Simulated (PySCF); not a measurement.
**Geometry relaxation of CH₁₀O₂SSi₃**

- system: CH₁₀O₂SSi₃
- method: PBE0-D3(BJ)/def2-SVP geometry optimisation, gas phase (PySCF 2.14.0)

It belongs to a series of runs on one base structure; here: H replaced by SiH3.

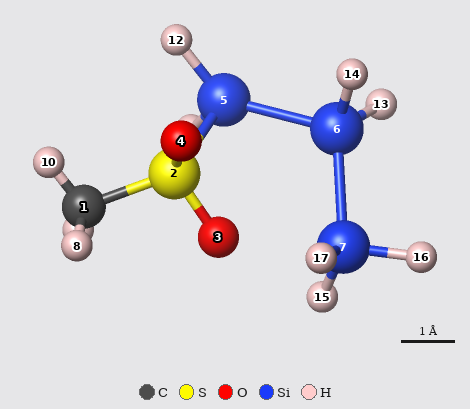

*The starting structure (ball-and-stick view, seen at a tilt; atoms are numbered from 1 in the order of the input).*

Bond lengths as drawn: C–H 1.08 Å, C–S 1.84 Å, H–Si 1.45 to 1.49 Å, O–S 1.45 to 1.48 Å, Si–Si 2.32 to 2.35 Å and S–Si 2.20 Å.

The input:
```
{"job": {"xc": "PBE0", "basis": "def2-SVP", "d3": "d3bj", "grid": 1, "kind": "geom"}, "charge": 0, "multiplicity": 1}
C     -2.587101    -0.850893     0.788558
S     -0.987818     0.005945     0.508536
O     -0.031306    -1.103024     0.271959
O     -0.706770     0.792052     1.698987
Si    -0.551538     1.320059    -1.202010
Si     1.742402     1.139709    -0.919374
Si     2.327550    -0.964467    -0.052384
H     -2.457724    -1.497090     1.646428
H     -2.810806    -1.422538    -0.102108
H     -3.333437    -0.091340     0.980175
H     -1.298987     0.527956    -2.194182
H     -1.551545     2.355767    -0.898935
H      2.277707     1.561650    -2.238231
H      2.059842     2.324349    -0.088386
H      1.886781    -2.078162    -0.882496
H      3.805044    -0.956119    -0.262229
H      2.210708    -1.051825     1.394179
```

The first line tells a small driver script what to run in PySCF; the rest is the geometry in Å.

Run on 1 CPU thread, shared host.

Launch command:
```bash
OMP_NUM_THREADS=1 python <driver script> task.json out
```

Log:
```
step   0  E = -1459.89879906  max force = 0.024489
step   1  E = -1459.90989715  max force = 0.022312
step   2  E = -1459.91996426  max force = 0.012922
step   3  E = -1459.92375409  max force = 0.008206
step   4  E = -1459.92488819  max force = 0.003145
step   5  E = -1459.92522244  max force = 0.001342
step   6  E = -1459.92532695  max force = 0.000850
step   7  E = -1459.92539453  max force = 0.000686
step   8  E = -1459.92547898  max force = 0.000821
step   9  E = -1459.92554658  max force = 0.000581
step  10  E = -1459.92558634  max force = 0.000352
step  11  E = -1459.92560693  max force = 0.000233
step  12  E = -1459.92561996  max force = 0.000213
optimisation converged
```

Trajectory as extended XYZ (Å, eV, eV/Å), 13 frames, from step=0 to step=12:
```
17
Properties=species:S:1:pos:R:3:forces:R:3 step=0 energy=-39725.86977
C    -2.5871   -0.8509    0.7886    0.6860   0.9662  -0.9270
S    -0.9878    0.0060    0.5085   -0.1038  -1.2149   1.0699
O    -0.0313   -1.1030    0.2720   -0.0984  -1.0072  -0.3871
O    -0.7068    0.7921    1.6990   -0.1315   0.9677   0.9900
Si   -0.5515    1.3201   -1.2020   -1.2593  -0.4289  -0.0246
Si    1.7424    1.1397   -0.9194    0.1793   0.4317  -0.0878
Si    2.3276   -0.9645   -0.0524    0.3180   0.2747  -0.2861
H    -2.4577   -1.4971    1.6464    0.4036  -0.2223   0.4698
H    -2.8108   -1.4225   -0.1021   -0.2054  -0.3442  -0.4224
H    -3.3334   -0.0913    0.9802   -0.4482   0.3483   0.1111
H    -1.2990    0.5280   -2.1942    0.2216  -0.2315  -0.7407
H    -1.5515    2.3558   -0.8989    0.1921   0.8239   0.0275
H     2.2777    1.5616   -2.2382    0.1550  -0.2151  -0.3250
H     2.0598    2.3243   -0.0884    0.0622   0.0948   0.3834
H     1.8868   -2.0782   -0.8825   -0.2120  -0.4147  -0.3165
H     3.8050   -0.9561   -0.2622    0.4099   0.1672  -0.1386
H     2.2107   -1.0518    1.3942   -0.1692   0.0043   0.6042
17
Properties=species:S:1:pos:R:3:forces:R:3 step=1 energy=-39726.17177
C    -2.6452   -0.7925    0.7412    0.3598   0.6473  -0.5095
S    -1.0034   -0.0376    0.5803    0.5609  -0.8400   1.1473
O    -0.0920   -1.1988    0.3641   -0.2589  -0.2432  -0.2822
O    -0.7388    0.7442    1.7981   -0.3107   0.2804  -0.0299
Si   -0.5744    1.2716   -1.1647   -1.1031  -0.5767   0.2320
Si    1.7402    1.1222   -0.9270   -0.0221   0.5325  -0.1340
Si    2.4300   -0.9532   -0.0725    0.3737   0.1859  -0.2200
H    -2.5703   -1.4549    1.6057    0.1561  -0.0849   0.1850
H    -2.8597   -1.3498   -0.1723   -0.0612  -0.1555  -0.1342
H    -3.3746    0.0027    0.9091   -0.1727   0.1065   0.0744
H    -1.3153    0.4678   -2.1697    0.2634  -0.0866  -0.4948
H    -1.5477    2.3421   -0.8456    0.2874   0.6046  -0.0580
H     2.2470    1.5301   -2.2689    0.1267  -0.2284  -0.1793
H     2.0522    2.3159   -0.0942    0.0723  -0.0133   0.2799
H     1.9954   -2.0934   -0.8922   -0.2186  -0.2186  -0.1005
H     3.9071   -0.8736   -0.3335    0.1617   0.1173  -0.0806
H     2.3427   -1.0309    1.3905   -0.2149  -0.0272   0.3045
17
Properties=species:S:1:pos:R:3:forces:R:3 step=2 energy=-39726.44571
C    -2.7364   -0.7284    0.7311    0.0544   0.3128  -0.1985
S    -1.0484   -0.1297    0.6708    0.4730  -0.5703   0.1009
O    -0.2343   -1.3614    0.4498   -0.1645   0.4430   0.0533
O    -0.8198    0.6761    1.8812    0.0016  -0.0560  -0.0842
Si   -0.5958    1.1789   -1.1014   -0.6645  -0.5667   0.2090
Si    1.7462    1.1240   -0.9255   -0.2843   0.5735  -0.0900
Si    2.5706   -0.9177   -0.1229    0.4553   0.1336  -0.1617
H    -2.7301   -1.3942    1.6040   -0.0531  -0.0358   0.0216
H    -2.9585   -1.2778   -0.1923    0.0012  -0.0451   0.0417
H    -3.4174    0.1201    0.8783   -0.0168  -0.0402   0.0407
H    -1.2146    0.3894   -2.2161    0.1908   0.0812  -0.0739
H    -1.5030    2.3370   -0.8385    0.3098   0.2111  -0.0981
H     2.2289    1.5135   -2.2910    0.0567  -0.1892  -0.0011
H     2.0533    2.3078   -0.0609    0.0860  -0.1338   0.1118
H     2.1337   -2.0763   -0.9443   -0.1449  -0.0167   0.1119
H     4.0411   -0.7388   -0.4301   -0.1064  -0.0183   0.0357
H     2.4777   -1.0105    1.3560   -0.1945  -0.0831  -0.0193
17
Properties=species:S:1:pos:R:3:forces:R:3 step=3 energy=-39726.54883
C    -2.7088   -0.7160    0.7266   -0.1229  -0.2044   0.1396
S    -1.0007   -0.2196    0.7162    0.0603   0.1918  -0.4220
O    -0.2109   -1.4519    0.4671   -0.2987   0.3871   0.1825
O    -0.7765    0.5936    1.9209    0.1482  -0.2074  -0.0475
Si   -0.6252    1.1130   -1.0624    0.0517  -0.1926  -0.0749
Si    1.7121    1.1752   -0.9315   -0.1152   0.3438   0.0039
Si    2.5473   -0.8617   -0.1417    0.1736  -0.0322  -0.0032
H    -2.7543   -1.3947    1.5937   -0.1517   0.0102  -0.0664
H    -2.9463   -1.2540   -0.2019    0.0286   0.0147   0.0655
H    -3.3592    0.1575    0.8810    0.1094  -0.0431  -0.0069
H    -1.1034    0.3670   -2.2738   -0.0254   0.0232   0.1442
H    -1.4228    2.3662   -0.8852    0.0669  -0.0801   0.0415
H     2.2161    1.5018   -2.3071   -0.0179  -0.0445   0.0521
H     2.0507    2.3224   -0.0269    0.0441  -0.0863  -0.0287
H     2.0230   -2.0047   -0.9450    0.0794   0.0490   0.0775
H     4.0237   -0.7212   -0.4126   -0.0788  -0.0785   0.0625
H     2.3283   -0.9608    1.3308    0.0485  -0.0508  -0.1199
17
Properties=species:S:1:pos:R:3:forces:R:3 step=4 energy=-39726.57969
C    -2.7919   -0.6765    0.7349   -0.1024  -0.0651   0.1141
S    -1.0582   -0.2565    0.7157    0.0775  -0.0085  -0.1370
O    -0.3347   -1.5206    0.4665    0.0124   0.1617  -0.0003
O    -0.7754    0.5252    1.9270    0.0244  -0.0309  -0.0505
Si   -0.6243    1.0552   -1.0557    0.1353  -0.0831  -0.0208
Si    1.7171    1.1770   -0.9226   -0.0889   0.0223   0.0652
Si    2.6651   -0.8355   -0.1644    0.0362   0.1156  -0.0457
H    -2.8935   -1.3553    1.5965   -0.0110   0.0320  -0.0380
H    -3.0575   -1.1987   -0.1933    0.0196   0.0197  -0.0010
H    -3.3900    0.2304    0.8916    0.0122   0.0033  -0.0213
H    -1.1205    0.3253   -2.2626   -0.0078  -0.0160   0.0581
H    -1.3698    2.3357   -0.8888   -0.0330  -0.0125   0.0394
H     2.2142    1.5113   -2.2954   -0.0238   0.0041  -0.0025
H     2.0487    2.3125   -0.0067    0.0033  -0.0188  -0.0156
H     2.1825   -1.9926   -0.9660   -0.0091  -0.0173   0.0317
H     4.1310   -0.6477   -0.4293   -0.0173  -0.0514   0.0388
H     2.4504   -0.9772    1.3007   -0.0275  -0.0552  -0.0145
17
Properties=species:S:1:pos:R:3:forces:R:3 step=5 energy=-39726.58879
C    -2.7711   -0.6778    0.7430   -0.0119   0.0113   0.0404
S    -1.0370   -0.2455    0.6822   -0.0137  -0.0234  -0.0398
O    -0.3080   -1.5022    0.4220    0.0308  -0.0072  -0.0246
O    -0.7288    0.5371    1.8861    0.0105   0.0261   0.0229
Si   -0.6229    1.0562   -1.0898   -0.0415  -0.0343   0.0690
Si    1.7097    1.1858   -0.9106   -0.0091  -0.0128   0.0000
Si    2.6416   -0.8376   -0.1538    0.0173   0.0504  -0.0098
H    -2.8574   -1.3524    1.6076    0.0135   0.0081  -0.0021
H    -3.0502   -1.2021   -0.1795    0.0041   0.0066  -0.0113
H    -3.3664    0.2296    0.9047   -0.0066   0.0064  -0.0158
H    -1.1557    0.3132   -2.2701    0.0536  -0.0040  -0.0155
H    -1.3894    2.3208   -0.8939    0.0029   0.0097  -0.0114
H     2.2254    1.5364   -2.2721   -0.0010   0.0003  -0.0045
H     2.0195    2.3143    0.0192   -0.0112  -0.0021  -0.0031
H     2.1791   -1.9861   -0.9787   -0.0150  -0.0090   0.0011
H     4.1165   -0.6676   -0.3690    0.0012  -0.0048   0.0080
H     2.3883   -1.0099    1.3009   -0.0238  -0.0214  -0.0034
17
Properties=species:S:1:pos:R:3:forces:R:3 step=6 energy=-39726.59163
C    -2.7683   -0.6762    0.7477    0.0071   0.0074   0.0144
S    -1.0334   -0.2470    0.6792   -0.0293   0.0021  -0.0163
O    -0.3014   -1.5015    0.4206    0.0057  -0.0437  -0.0206
O    -0.7223    0.5416    1.8786    0.0111   0.0222   0.0224
Si   -0.6218    1.0473   -1.0939   -0.0211   0.0152   0.0292
Si    1.7058    1.1928   -0.9040    0.0208  -0.0178   0.0100
Si    2.6365   -0.8341   -0.1563   -0.0040   0.0149   0.0130
H    -2.8545   -1.3452    1.6161    0.0087   0.0009   0.0053
H    -3.0490   -1.2042   -0.1722   -0.0023   0.0004  -0.0061
H    -3.3610    0.2341    0.9037   -0.0019   0.0026  -0.0105
H    -1.1235    0.3006   -2.2844    0.0162  -0.0125  -0.0103
H    -1.3946    2.3099   -0.9073   -0.0042  -0.0021  -0.0188
H     2.2280    1.5502   -2.2614   -0.0056   0.0062  -0.0018
H     2.0031    2.3164    0.0345    0.0012   0.0069   0.0000
H     2.1787   -1.9741   -0.9967   -0.0039   0.0001  -0.0095
H     4.1148   -0.6697   -0.3465    0.0049   0.0029  -0.0003
H     2.3561   -1.0290    1.2906   -0.0034  -0.0056  -0.0001
17
Properties=species:S:1:pos:R:3:forces:R:3 step=7 energy=-39726.59347
C    -2.7704   -0.6710    0.7509    0.0088   0.0044  -0.0028
S    -1.0332   -0.2547    0.6713   -0.0244   0.0048  -0.0079
O    -0.3091   -1.5131    0.4090   -0.0063  -0.0353  -0.0057
O    -0.7117    0.5352    1.8676    0.0160   0.0099   0.0177
Si   -0.6197    1.0361   -1.1008    0.0024   0.0351  -0.0050
Si    1.7046    1.1993   -0.8928    0.0218  -0.0104   0.0166
Si    2.6371   -0.8284   -0.1530   -0.0122  -0.0145   0.0132
H    -2.8561   -1.3352    1.6229    0.0003  -0.0008   0.0046
H    -3.0593   -1.2001   -0.1660   -0.0034  -0.0042   0.0012
H    -3.3549    0.2450    0.9046   -0.0015  -0.0009  -0.0030
H    -1.0966    0.2846   -2.2985    0.0009  -0.0116  -0.0012
H    -1.3981    2.2970   -0.9272   -0.0141  -0.0061  -0.0159
H     2.2326    1.5653   -2.2457   -0.0043   0.0070  -0.0004
H     1.9883    2.3198    0.0534    0.0025   0.0067  -0.0025
H     2.1873   -1.9589   -1.0116    0.0054   0.0062  -0.0098
H     4.1177   -0.6629   -0.3219    0.0030   0.0047  -0.0024
H     2.3346   -1.0458    1.2861    0.0050   0.0048   0.0036
17
Properties=species:S:1:pos:R:3:forces:R:3 step=8 energy=-39726.59577
C    -2.7744   -0.6619    0.7544    0.0079   0.0087  -0.0184
S    -1.0338   -0.2667    0.6552   -0.0012  -0.0151   0.0086
O    -0.3256   -1.5335    0.3875   -0.0191  -0.0065   0.0067
O    -0.6920    0.5226    1.8474    0.0126  -0.0019   0.0030
Si   -0.6153    1.0204   -1.1162    0.0179   0.0422  -0.0275
Si    1.7039    1.2082   -0.8723    0.0079   0.0052   0.0147
Si    2.6388   -0.8211   -0.1438   -0.0122  -0.0354   0.0083
H    -2.8585   -1.3187    1.6322   -0.0068  -0.0018   0.0032
H    -3.0789   -1.1931   -0.1564   -0.0009  -0.0086   0.0060
H    -3.3464    0.2623    0.9061   -0.0017  -0.0030   0.0055
H    -1.0600    0.2591   -2.3201   -0.0087  -0.0080   0.0052
H    -1.4079    2.2752   -0.9625   -0.0169  -0.0087  -0.0105
H     2.2431    1.5896   -2.2167    0.0009   0.0029   0.0012
H     1.9641    2.3253    0.0845    0.0021   0.0026  -0.0021
H     2.2077   -1.9360   -1.0331    0.0096   0.0084  -0.0055
H     4.1217   -0.6484   -0.2812    0.0003   0.0053  -0.0031
H     2.3065   -1.0714    1.2832    0.0084   0.0134   0.0047
17
Properties=species:S:1:pos:R:3:forces:R:3 step=9 energy=-39726.59761
C    -2.7773   -0.6526    0.7559    0.0027   0.0093  -0.0169
S    -1.0333   -0.2790    0.6379    0.0132  -0.0235   0.0105
O    -0.3430   -1.5549    0.3645   -0.0196   0.0132   0.0119
O    -0.6698    0.5076    1.8263    0.0071  -0.0078  -0.0061
Si   -0.6110    1.0072   -1.1337    0.0172   0.0295  -0.0236
Si    1.7027    1.2160   -0.8522   -0.0061   0.0139   0.0025
Si    2.6397   -0.8150   -0.1318   -0.0064  -0.0299  -0.0001
H    -2.8603   -1.3033    1.6384   -0.0082  -0.0014   0.0010
H    -3.0973   -1.1854   -0.1487    0.0021  -0.0076   0.0057
H    -3.3372    0.2790    0.9077   -0.0002  -0.0029   0.0070
H    -1.0320    0.2353   -2.3395   -0.0067  -0.0033   0.0049
H    -1.4201    2.2536   -0.9973   -0.0128  -0.0076  -0.0035
H     2.2551    1.6115   -2.1873    0.0063  -0.0018   0.0023
H     1.9397    2.3302    0.1137   -0.0005  -0.0018   0.0006
H     2.2300   -1.9162   -1.0481    0.0068   0.0048   0.0012
H     4.1235   -0.6319   -0.2422   -0.0009   0.0035  -0.0017
H     2.2835   -1.0901    1.2847    0.0060   0.0133   0.0043
17
Properties=species:S:1:pos:R:3:forces:R:3 step=10 energy=-39726.59869
C    -2.7780   -0.6462    0.7553   -0.0020   0.0056  -0.0054
S    -1.0314   -0.2893    0.6247    0.0128  -0.0181   0.0049
O    -0.3556   -1.5717    0.3466   -0.0104   0.0139   0.0079
O    -0.6511    0.4933    1.8110    0.0028  -0.0045  -0.0068
Si   -0.6086    0.9991   -1.1470    0.0080   0.0100  -0.0080
Si    1.7009    1.2213   -0.8399   -0.0092   0.0126  -0.0089
Si    2.6395   -0.8102   -0.1212   -0.0011  -0.0115  -0.0047
H    -2.8617   -1.2940    1.6400   -0.0041  -0.0002  -0.0005
H    -3.1090   -1.1789   -0.1453    0.0025  -0.0031   0.0019
H    -3.3288    0.2904    0.9092    0.0005  -0.0011   0.0027
H    -1.0175    0.2203   -2.3524   -0.0009   0.0000   0.0011
H    -1.4310    2.2379   -1.0197   -0.0066  -0.0051   0.0020
H     2.2652    1.6249   -2.1677    0.0070  -0.0036   0.0028
H     1.9219    2.3335    0.1318   -0.0026  -0.0035   0.0030
H     2.2455   -1.9054   -1.0513    0.0018  -0.0003   0.0053
H     4.1232   -0.6182   -0.2155   -0.0007   0.0013   0.0001
H     2.2698   -1.0949    1.2898    0.0023   0.0076   0.0026
17
Properties=species:S:1:pos:R:3:forces:R:3 step=11 energy=-39726.59925
C    -2.7773   -0.6429    0.7542   -0.0031   0.0004   0.0043
S    -1.0289   -0.2972    0.6163    0.0057  -0.0062  -0.0032
O    -0.3626   -1.5835    0.3346   -0.0018   0.0050   0.0030
O    -0.6376    0.4818    1.8015    0.0008   0.0010  -0.0022
Si   -0.6082    0.9945   -1.1549    0.0002  -0.0042   0.0031
Si    1.6987    1.2246   -0.8355   -0.0050   0.0067  -0.0120
Si    2.6388   -0.8058   -0.1136    0.0012   0.0029  -0.0048
H    -2.8626   -1.2900    1.6393   -0.0001   0.0004  -0.0008
H    -3.1149   -1.1743   -0.1447    0.0013   0.0008  -0.0010
H    -3.3218    0.2970    0.9105    0.0007   0.0004  -0.0015
H    -1.0121    0.2129   -2.3601    0.0026   0.0016  -0.0022
H    -1.4393    2.2277   -1.0292   -0.0020  -0.0024   0.0041
H     2.2718    1.6312   -2.1586    0.0044  -0.0026   0.0019
H     1.9104    2.3355    0.1397   -0.0032  -0.0028   0.0032
H     2.2534   -1.9017   -1.0463   -0.0014  -0.0032   0.0058
H     4.1222   -0.6084   -0.2009    0.0000   0.0001   0.0009
H     2.2631   -1.0895    1.2959   -0.0004   0.0021   0.0013
17
Properties=species:S:1:pos:R:3:forces:R:3 step=12 energy=-39726.59961
C    -2.7758   -0.6414    0.7536   -0.0018  -0.0031   0.0082
S    -1.0261   -0.3041    0.6104   -0.0021   0.0025  -0.0074
O    -0.3664   -1.5929    0.3261    0.0036  -0.0037  -0.0006
O    -0.6269    0.4726    1.7946    0.0004   0.0055   0.0022
Si   -0.6089    0.9906   -1.1602   -0.0042  -0.0110   0.0071
Si    1.6963    1.2272   -0.8354    0.0009   0.0006  -0.0088
Si    2.6380   -0.8010   -0.1079    0.0020   0.0092  -0.0023
H    -2.8626   -1.2885    1.6386    0.0026   0.0007  -0.0004
H    -3.1181   -1.1710   -0.1445   -0.0003   0.0026  -0.0020
H    -3.3153    0.3011    0.9117    0.0003   0.0010  -0.0034
H    -1.0101    0.2088   -2.3661    0.0032   0.0021  -0.0036
H    -1.4464    2.2193   -1.0323    0.0009  -0.0001   0.0037
H     2.2759    1.6348   -2.1552    0.0006  -0.0006   0.0005
H     1.9014    2.3371    0.1422   -0.0026  -0.0010   0.0017
H     2.2577   -1.9010   -1.0374   -0.0023  -0.0035   0.0041
H     4.1212   -0.6003   -0.1917    0.0005  -0.0002   0.0009
H     2.2591   -1.0794    1.3018   -0.0016  -0.0011   0.0003
```

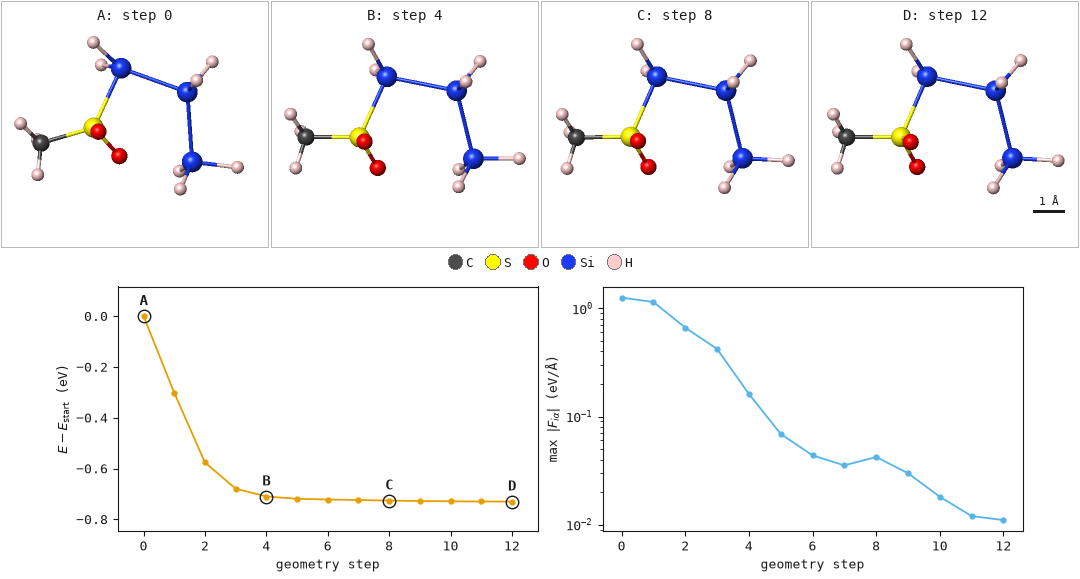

*Frames of the relaxation (ball-and-stick view, seen at a tilt) above the curves, on which the letters mark them (steps are counted from 0).*

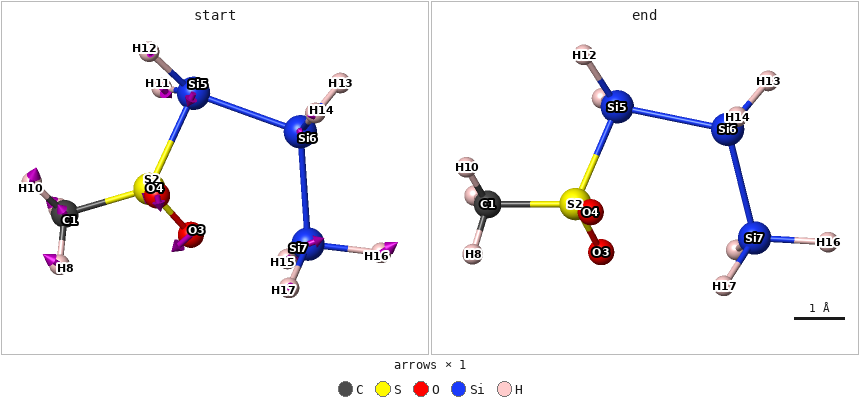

*Before (left) and after (right) the relaxation, at one scale (ball-and-stick view, seen at a tilt). The pink arrows give the displacements, at true length.*

Over 12 geometry steps the energy falls by 0.730 eV. The largest force component goes from 1.3 to 0.011 eV/Å. The atom that moves furthest after the best rigid fit is O3 (0.59 Å). Largest moves by element: O 0.59 Å, H 0.45 Å, Si 0.36 Å, S 0.33 Å, C 0.29 Å. Among the contacts that change: C1–S2 1.836 → 1.788 Å, Si7–H15 1.457 → 1.490 Å, Si7–H17 1.454 → 1.486 Å, S2–Si5 2.201 → 2.233 Å. Among the angles that change: Si6–Si5–H12 134.6° → 117.2°, C1–S2–Si5 124.7° → 110.8°, S2–Si5–H11 95.8° → 106.7°. (Atoms are counted from 1 in the order of the input.)

Key numbers:

- outcome: converged
- total energy: −1459.925620 hartree
- dipole moment: 3.79 D
- point group: C1
- wall time: 2.5 min
- peak memory: 0.86 GiB

Hardware used: one thread of Arm Neoverse V1. The machine was shared with other jobs.
